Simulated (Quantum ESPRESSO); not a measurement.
**Run report: NiSi2, single-point calculation**

NiSi2 (I4/mmm, 3 atoms in the cell), computed with Kohn-Sham DFT of a periodic cell, PBEsol, GBRV 1.5 PBEsol, no spin polarisation (Quantum ESPRESSO 7.5).

The structure was built on a prototype by a generator; it need not be a known phase.

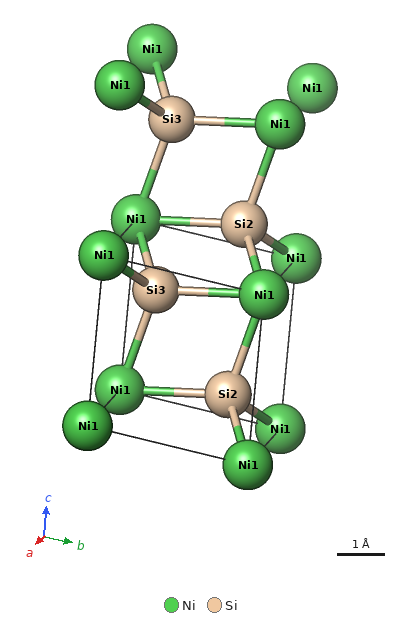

The structure as given in the input (ball-and-stick view of the reduced cell, repeated 1 × 1 × 2, seen slightly off an axis; atoms are numbered from 1 in the order of the input).

Input:
```
&CONTROL
  calculation = 'scf'
  prefix = 'pwscf'
  outdir = './tmp'
  pseudo_dir = './pseudo'
  tprnfor = .true.
  tstress = .true.
  disk_io = 'nowf'
/
&SYSTEM
  ibrav = 0
  nat = 3
  ntyp = 2
  ecutwfc = 45
  ecutrho = 360
  nbnd = 20
  occupations = 'smearing'
  smearing = 'mp'
  degauss = 0.00734986
/
&ELECTRONS
  conv_thr = 6d-10
  electron_maxstep = 120
  mixing_beta = 0.5
/
ATOMIC_SPECIES
Ni    58.6934 ni_pbesol_v1.4.uspp.F.UPF
Si    28.0850 si_pbesol_v1.uspp.F.UPF
CELL_PARAMETERS angstrom
   0.0000000000    2.7241374600    2.6973777600
   2.7241374600    0.0000000000    2.6973777600
   2.7241374600    2.7241374600    0.0000000000
ATOMIC_POSITIONS crystal
Ni     0.0000000000    0.0000000000    0.0000000000
Si     0.2500000000    0.2500000000    0.2500000000
Si     0.7500000000    0.7500000000    0.7500000000
K_POINTS automatic
16 16 16 0 0 0
```

Command:
```bash
OMP_NUM_THREADS=1 pw.x -in pw.in > pw.out
```

Log:
```
This program is part of the open-source Quantum ESPRESSO suite
     for quantum simulation of materials; please cite
         "P. Giannozzi et al., J. Phys.:Condens. Matter 21 395502 (2009);
         "P. Giannozzi et al., J. Phys.:Condens. Matter 29 465901 (2017);
         "P. Giannozzi et al., J. Chem. Phys. 152 154105 (2020);
          URL
     in publications or presentations arising from this work. More details at

     Message from routine setup:
     using ibrav=0 with symmetry is DISCOURAGED, use correct ibrav instead

     G-vector sticks info
     --------------------
     sticks:   dense  smooth     PW     G-vecs:    dense   smooth      PW
     Sum        1293     649    199                31043    11001    1933

     Using Slab Decomposition

     bravais-lattice index     =            0
     lattice parameter (alat)  =       7.2445  a.u.
     unit-cell volume          =     270.1633 (a.u.)^3
     number of atoms/cell      =            3
     number of atomic types    =            2
     number of electrons       =        26.00
     number of Kohn-Sham states=           20
     kinetic-energy cutoff     =      45.0000  Ry
     charge density cutoff     =     360.0000  Ry
     scf convergence threshold =      6.0E-10
     mixing beta               =       0.5000
     number of iterations used =            8  plain     mixing
     Exchange-correlation= SLA  PW   PSX  PSC
                           (   1   4  10   8   0   0   0)

     celldm(1)=   7.244524  celldm(2)=   0.000000  celldm(3)=   0.000000
     celldm(4)=   0.000000  celldm(5)=   0.000000  celldm(6)=   0.000000

     crystal axes: (cart. coord. in units of alat)
               a(1) = (   0.000000   0.710588   0.703608 )
               a(2) = (   0.710588   0.000000   0.703608 )
               a(3) = (   0.710588   0.710588   0.000000 )

     reciprocal axes: (cart. coord. in units 2 pi/alat)
               b(1) = ( -0.703642  0.703642  0.710623 )
               b(2) = (  0.703642 -0.703642  0.710623 )
               b(3) = (  0.703642  0.703642 -0.710623 )

     PseudoPot. # 1 for Ni read from file:
     ni_pbesol_v1.4.uspp.F.UPF
     Pseudo is Ultrasoft + core correction, Zval = 18.0
     Generated by new atomic code, or converted to UPF format
     Using radial grid of  865 points,  6 beta functions with:
                l(1) =   0
                l(2) =   0
                l(3) =   1
                l(4) =   1
                l(5) =   2
                l(6) =   2
     Q(r) pseudized with 10 coefficients,  rinner =    0.980   0.980   0.980
                                                       0.980   0.980

     PseudoPot. # 2 for Si read from file:
     si_pbesol_v1.uspp.F.UPF
     Pseudo is Ultrasoft + core correction, Zval =  4.0
     Generated by new atomic code, or converted to UPF format
     Using radial grid of  899 points,  6 beta functions with:
                l(1) =   0
                l(2) =   0
                l(3) =   1
                l(4) =   1
                l(5) =   2
                l(6) =   2
     Q(r) pseudized with  8 coefficients,  rinner =    0.900   0.900   0.900
                                                       0.900   0.900

     atomic species   valence    mass     pseudopotential
     Ni               18.00    58.69340     Ni( 1.00)
     Si                4.00    28.08500     Si( 1.00)

     16 Sym. Ops., with inversion, found

   Cartesian axes

     site n.     atom                  positions (alat units)
         1        Ni     tau(   1) = (   0.0000000   0.0000000   0.0000000  )
         2        Si     tau(   2) = (   0.3552941   0.3552941   0.3518040  )
         3        Si     tau(   3) = (   1.0658824   1.0658824   1.0554121  )

     number of k points=   349  Methfessel-Paxton smearing, width (Ry)=  0.0073

     Number of k-points >= 100: set verbosity='high' to print them.

     Dense  grid:    31043 G-vectors     FFT dimensions: (  45,  45,  45)

     Smooth grid:    11001 G-vectors     FFT dimensions: (  32,  32,  32)

     Check: negative core charge=   -0.000002

     Initial potential from superposition of free atoms

     starting charge      23.9987, renormalised to      26.0000
     Starting wfcs are   21 randomized atomic wfcs

     Self-consistent Calculation

     iteration #  1     ecut=    45.00 Ry     beta= 0.50
     Davidson diagonalization with overlap
     ethr =  1.00E-02,  avg # of iterations =  6.6

     total energy              =    -333.76364285 Ry
     estimated scf accuracy    <      51.71472410 Ry

     iteration #  2     ecut=    45.00 Ry     beta= 0.50
     Davidson diagonalization with overlap
     ethr =  1.00E-02,  avg # of iterations =  3.0

     total energy              =    -361.53480980 Ry
     estimated scf accuracy    <      55.61088886 Ry

     iteration #  3     ecut=    45.00 Ry     beta= 0.50
     Davidson diagonalization with overlap
     ethr =  1.00E-02,  avg # of iterations =  2.2

     total energy              =    -361.75719890 Ry
     estimated scf accuracy    <      10.69970522 Ry

     iteration #  4     ecut=    45.00 Ry     beta= 0.50
     Davidson diagonalization with overlap
     ethr =  1.00E-02,  avg # of iterations =  2.2

     total energy              =    -362.61714516 Ry
     estimated scf accuracy    <       1.21677846 Ry

     iteration #  5     ecut=    45.00 Ry     beta= 0.50
     Davidson diagonalization with overlap
     ethr =  4.68E-03,  avg # of iterations =  1.4

     total energy              =    -361.89868689 Ry
     estimated scf accuracy    <       1.27277191 Ry

     iteration #  6     ecut=    45.00 Ry     beta= 0.50
     Davidson diagonalization with overlap
     ethr =  4.68E-03,  avg # of iterations =  2.2

     total energy              =    -362.59867271 Ry
     estimated scf accuracy    <       3.24612498 Ry

     iteration #  7     ecut=    45.00 Ry     beta= 0.50
     Davidson diagonalization with overlap
     ethr =  4.68E-03,  avg # of iterations =  1.0

     total energy              =    -362.59887387 Ry
     estimated scf accuracy    <       3.34178212 Ry

     iteration #  8     ecut=    45.00 Ry     beta= 0.50
     Davidson diagonalization with overlap
     ethr =  4.68E-03,  avg # of iterations =  1.1

     total energy              =    -361.72673096 Ry
     estimated scf accuracy    <       3.31040916 Ry

     iteration #  9     ecut=    45.00 Ry     beta= 0.50
     Davidson diagonalization with overlap
     ethr =  4.68E-03,  avg # of iterations =  2.0

     total energy              =    -362.26675481 Ry
     estimated scf accuracy    <       0.49352574 Ry

     iteration # 10     ecut=    45.00 Ry     beta= 0.50
     Davidson diagonalization with overlap
     ethr =  1.90E-03,  avg # of iterations =  1.1

     total energy              =    -362.30712908 Ry
     estimated scf accuracy    <       0.01314052 Ry

     iteration # 11     ecut=    45.00 Ry     beta= 0.50
     Davidson diagonalization with overlap
     ethr =  5.05E-05,  avg # of iterations =  2.8

     total energy              =    -362.30261957 Ry
     estimated scf accuracy    <       0.03023998 Ry

     iteration # 12     ecut=    45.00 Ry     beta= 0.50
     Davidson diagonalization with overlap
     ethr =  5.05E-05,  avg # of iterations =  1.4

     total energy              =    -362.30412300 Ry
     estimated scf accuracy    <       0.00376487 Ry

     iteration # 13     ecut=    45.00 Ry     beta= 0.50
     Davidson diagonalization with overlap
     ethr =  1.45E-05,  avg # of iterations =  2.6

     total energy              =    -362.30607501 Ry
     estimated scf accuracy    <       0.01981841 Ry

     iteration # 14     ecut=    45.00 Ry     beta= 0.50
     Davidson diagonalization with overlap
     ethr =  1.45E-05,  avg # of iterations =  1.0

     total energy              =    -362.30570294 Ry
     estimated scf accuracy    <       0.02018506 Ry

     iteration # 15     ecut=    45.00 Ry     beta= 0.50
     Davidson diagonalization with overlap
     ethr =  1.45E-05,  avg # of iterations =  1.0

     total energy              =    -362.30354956 Ry
     estimated scf accuracy    <       0.01847325 Ry

     iteration # 16     ecut=    45.00 Ry     beta= 0.50
     Davidson diagonalization with overlap
     ethr =  1.45E-05,  avg # of iterations =  2.0

     total energy              =    -362.30400818 Ry
     estimated scf accuracy    <       0.00600722 Ry

     iteration # 17     ecut=    45.00 Ry     beta= 0.50
     Davidson diagonalization with overlap
     ethr =  1.45E-05,  avg # of iterations =  1.0

     total energy              =    -362.30330969 Ry
     estimated scf accuracy    <       0.00554544 Ry

     iteration # 18     ecut=    45.00 Ry     beta= 0.50
     Davidson diagonalization with overlap
     ethr =  1.45E-05,  avg # of iterations =  1.0

     total energy              =    -362.30336706 Ry
     estimated scf accuracy    <       0.00079443 Ry

     iteration # 19     ecut=    45.00 Ry     beta= 0.50
     Davidson diagonalization with overlap
     ethr =  3.06E-06,  avg # of iterations =  1.6

     total energy              =    -362.30343010 Ry
     estimated scf accuracy    <       0.00002080 Ry

     iteration # 20     ecut=    45.00 Ry     beta= 0.50
     Davidson diagonalization with overlap
     ethr =  8.00E-08,  avg # of iterations =  2.0

     total energy              =    -362.30343270 Ry
     estimated scf accuracy    <       0.00001973 Ry

     iteration # 21     ecut=    45.00 Ry     beta= 0.50
     Davidson diagonalization with overlap
     ethr =  7.59E-08,  avg # of iterations =  1.0

     total energy              =    -362.30343255 Ry
     estimated scf accuracy    <       0.00000557 Ry

     iteration # 22     ecut=    45.00 Ry     beta= 0.50
     Davidson diagonalization with overlap
     ethr =  2.14E-08,  avg # of iterations =  1.0

     total energy              =    -362.30343267 Ry
     estimated scf accuracy    <       0.00000093 Ry

     iteration # 23     ecut=    45.00 Ry     beta= 0.50
     Davidson diagonalization with overlap
     ethr =  3.58E-09,  avg # of iterations =  1.1

     total energy              =    -362.30343264 Ry
     estimated scf accuracy    <       0.00000035 Ry

     iteration # 24     ecut=    45.00 Ry     beta= 0.50
     Davidson diagonalization with overlap
     ethr =  1.34E-09,  avg # of iterations =  1.3

     total energy              =    -362.30343266 Ry
     estimated scf accuracy    <       0.00000001 Ry

     iteration # 25     ecut=    45.00 Ry     beta= 0.50
     Davidson diagonalization with overlap
     ethr =  4.01E-11,  avg # of iterations =  3.8

     total energy              =    -362.30343267 Ry
     estimated scf accuracy    <          5.4E-09 Ry

     iteration # 26     ecut=    45.00 Ry     beta= 0.50
     Davidson diagonalization with overlap
     ethr =  2.10E-11,  avg # of iterations =  1.0

     End of self-consistent calculation

     Number of k-points >= 100: set verbosity='high' to print the bands.

     the Fermi energy is    12.8170 ev

!    total energy              =    -362.30343267 Ry
     estimated scf accuracy    <          6.7E-11 Ry
     smearing contrib. (-TS)   =      -0.00001399 Ry
     internal energy E=F+TS    =    -362.30341867 Ry

     The total energy is F=E-TS. E is the sum of the following terms:
     one-electron contribution =    -292.13895638 Ry
     hartree contribution      =     158.72743840 Ry
     xc contribution           =     -43.93079786 Ry
     ewald contribution        =    -184.96110284 Ry

     convergence has been achieved in  26 iterations

     Forces acting on atoms (cartesian axes, Ry/au):

     atom    1 type  1   force =     0.00000000    0.00000000    0.00000000
     atom    2 type  2   force =     0.00000000    0.00000000   -0.00000000
     atom    3 type  2   force =     0.00000000    0.00000000    0.00000000

     Total force =     0.000000     Total SCF correction =     0.000000

     Computing stress (Cartesian axis) and pressure

          total   stress  (Ry/bohr**3)                   (kbar)     P=      -33.36
  -0.00023451  -0.00000000   0.00000000          -34.50       -0.00        0.00
   0.00000000  -0.00023451   0.00000000            0.00      -34.50        0.00
   0.00000000  -0.00000000  -0.00021137            0.00       -0.00      -31.09

=------------------------------------------------------------------------------=
   JOB DONE.
=------------------------------------------------------------------------------=
```

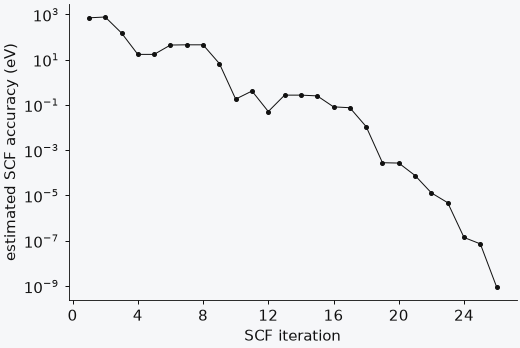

Convergence of the self-consistent field: estimated SCF accuracy against the iteration. The field takes 26 iterations in all.

Summary:

| quantity | value |
| --- | --- |
| outcome | converged |
| space group (tolerance 0.01 Å) | I4/mmm (139) |
| electrons treated | 26 |
| free energy | −4929.3893 eV |
| Fermi energy | 12.817 eV |
| gap on the k-point mesh | none (metallic) |
| pressure | −3.34 GPa |
| largest force (length of the vector) | under 0.001 eV/Å |
| hardware | 1 thread of AMD EPYC 7571, 64 GiB of memory available, shared host |
| wall time | 8.9 min |
| peak memory | 0.29 GiB |

Remarks:

The run has no spin polarisation, so a magnetic state may lie lower.
